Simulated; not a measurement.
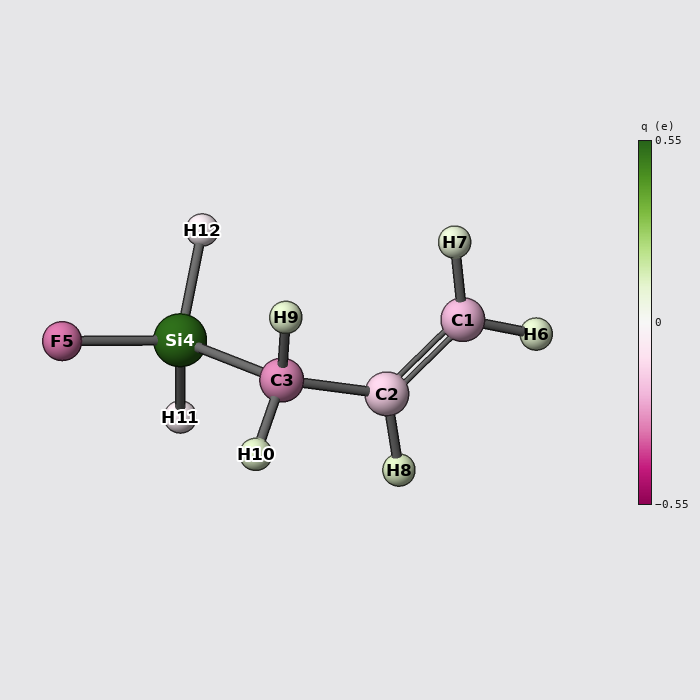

Atoms are coloured by their Mulliken charges. The computed structure is the end point of a PBE0-D4/def2-TZVP optimisation. Level of theory: RKS ωB97M-V/def2-TZVPP.

Q: Which atom carries the highest charge (most positive or least negative)?

A: Si4 (0.53 e).

Q: And the lowest?

A: F5 (−0.32 e).

Give the Mulliken charges atom by atom.

| atom | value (e) |
| --- | --- |
| C1 | −0.21 |
| C2 | −0.14 |
| C3 | −0.29 |
| Si4 | 0.53 |
| F5 | −0.32 |
| H6 | 0.10 |
| H7 | 0.09 |
| H8 | 0.12 |
| H9 | 0.11 |
| H10 | 0.12 |
| H11 | −0.05 |
| H12 | −0.05 |

Mulliken values depend strongly on the basis set and can even reverse the polarity of a bond.

Timing: the wB97M-V/def2-TZVPP single point behind this (12 atoms in its input) took 14 s (wall time) on 2 threads of AMD EPYC 7R13. The host was shared with other jobs. The program was a development build.
